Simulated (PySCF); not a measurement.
**Atomic calculation for Hf³⁺**

System: Hf³⁺, configuration 1s2 2s2 2p6 3s2 3p6 3d10 4s2 4p6 4d10 4f14 5s2 5p6 5d1, multiplicity 2.
Method: unrestricted HF, aug-cc-pVDZ-PP with ECP60, scalar-relativistic core potential (PySCF).

## Results in brief

```
                                                quantity                      value
                                                 outcome                  converged
total energy (valence electrons, under a core potential)         −46.455689 hartree
                                                    ⟨S²⟩                      0.751
                                                    ⟨L²⟩                       6.01
                                          SCF iterations                          5
                                                hardware  1 CPU thread, shared host
```

## The input
```python
from pyscf import gto, scf, dft, mp, cc
mol = gto.M(atom="Hf 0 0 0", charge=3, spin=1, symmetry="D2h",
            basis="aug-cc-pVDZ-PP",
            ecp="aug-cc-pVDZ-PP")
mf = scf.UHF(mol)
mf.irrep_nelec = {'Ag': (1, 1), 'B1g': (1, 0), 'B1u': (1, 1), 'B2u': (1, 1), 'B3u': (1, 1)}
mf.kernel()
```

The script is an equivalent of what the driver set up; the driver started from orbitals of its own, so the log can be shorter than this script's would be, and it computed the properties (radii, ⟨L²⟩, response) afterwards. It held the occupations shell by shell, which the script's counts by irreducible representation don't always enforce.

## Output (extracts)
```
damping factor = 0
level_shift factor = 0
DIIS = <class 'pyscf.scf.diis.CDIIS'>
diis_start_cycle = 1
diis_space = 10
diis_damp = 0
SCF conv_tol = 1e-09
SCF conv_tol_grad = None
number electrons alpha = 5  beta = 4
cycle= 1 E= -46.4556424451579  delta_E= -0.00174  |g|= 0.0103  |ddm|= 0.0381
cycle= 2 E= -46.4556870102729  delta_E= -4.46e-05  |g|= 0.00184  |ddm|= 0.0062
cycle= 3 E= -46.4556885274555  delta_E= -1.52e-06  |g|= 0.000125  |ddm|= 0.00205
cycle= 4 E= -46.4556885387376  delta_E= -1.13e-08  |g|= 1.1e-05  |ddm|= 0.000733
cycle= 5 E= -46.4556885388679  delta_E= -1.3e-10  |g|= 1.08e-06  |ddm|= 9.72e-05
converged SCF energy = -46.4556885388679  <S^2> = 0.75114039  2S+1 = 2.0011401
```

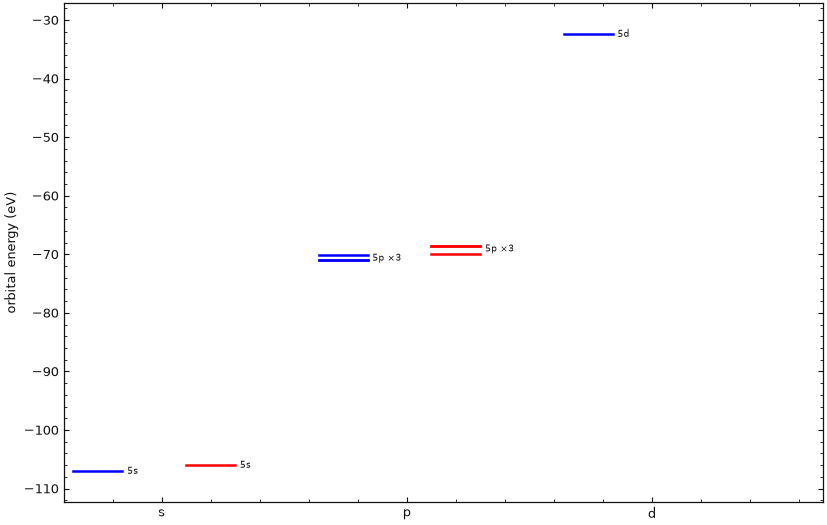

**Figure 1.** Orbital energies of the mean field, from the top down to −107.1 eV, by angular momentum, α spin at the left of each column and β at the right; ×n counts the orbitals under one label. The highest filled orbital is 5d α at −32.4 eV, the lowest empty one d α at −21.1 eV.
